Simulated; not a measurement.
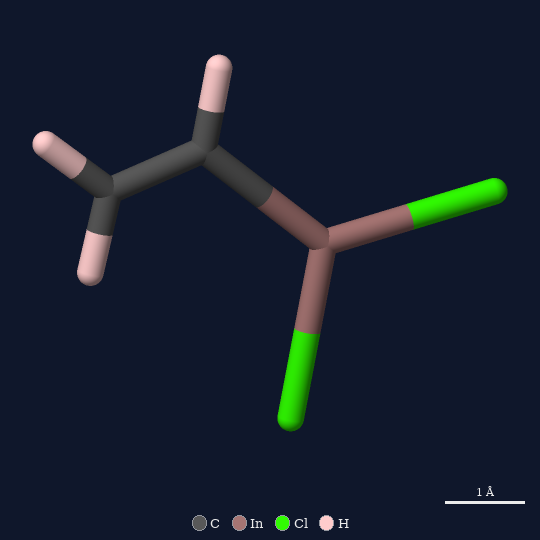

The structure as it stands in the input.

The calculation was set up as follows.

```yaml
crystal:
  periodic: [false, false, false]
  atoms:
    - {symbol: C, position_ang: [-0.219531, -0.992745, 1.166595]}
    - {symbol: C, position_ang: [0.310311, 0.160762, 0.775744]}
    - {symbol: In, position_ang: [0.099168, 0.803128, -1.219625]}
    - {symbol: Cl, position_ang: [-1.070161, -0.523450, -2.727739]}
    - {symbol: Cl, position_ang: [0.917957, 2.753797, -2.160059]}
    - {symbol: H, position_ang: [-0.121653, -1.342115, 2.192325]}
    - {symbol: H, position_ang: [-0.772305, -1.641650, 0.493455]}
    - {symbol: H, position_ang: [0.856204, 0.782273, 1.479312]}
basis:
  gaussian: {orbitals: def2-SVP}
hamiltonian: {xc: {name: revPBE}, dispersion: d4}
md: {timestep: 1 fs, n_steps: 50, ensemble: nvt_nose_hoover, temperature: 1000, initial_velocities: maxwell_boltzmann, seed: 110}
```

It was started with:

```sh
dft run in.yaml --threads 4 --pin off --events-out ev --progress --plain --max-ram 10444MiB
```

What the program printed (its end):

```
mean field -32330.13605916 eV, -1188.1105860209 hartree, gradient 2.6e-5 eV, S^2 0.000000; 1 other end points of the search recorded, 0 dependent functions left out
the calculation of the forces begins
reference -32330.13611536 eV, -1188.1105880860 hartree; 35, 35 occupied and 70, 70 virtual orbitals, 1196 factors
md step    50: t =    50.00 fs  T =   506.8 K  F+E_penalty+E_count = -32330.62203845 eV  E_kin = 0.393020 eV  conserved = -32330.27741781 eV  (30 SCF iters, 5 dispersion substeps)
Total energy: -32330.62209465 eV, -1188.1284474956 hartree
Atom 0 at    -0.277312    -1.119272     1.125975 Å, force     0.754625     0.636286    -0.167436 eV/Å
Atom 1 at     0.157104     0.156282     0.851442 Å, force    -1.216922     0.381294     0.143616 eV/Å
Atom 2 at     0.150135     0.807662    -1.288669 Å, force     0.049425     0.212391     0.108330 eV/Å
Atom 3 at    -1.246130    -0.749214    -2.596792 Å, force     0.543312     0.586817     0.230803 eV/Å
Atom 4 at     1.021794     3.010375    -2.078200 Å, force    -0.447816    -1.070733     0.233597 eV/Å
Atom 5 at    -0.593591    -1.325968     2.188992 Å, force     0.175672    -0.256973    -0.707697 eV/Å
Atom 6 at    -0.227905    -1.972857     0.355681 Å, force    -0.261882     1.040897     1.015973 eV/Å
Atom 7 at     0.029142     1.058193     1.582946 Å, force     0.403586    -1.529980    -0.857186 eV/Å
Dipole moment:     0.053777    -0.248876     0.630432 e Å
```

The calculation finished and met its thresholds.

Timing: the run behind this (8 atoms in its input) needed 47 s of wall time on 4 threads of Arm Neoverse V2. The host was shared, and the program was a development build.
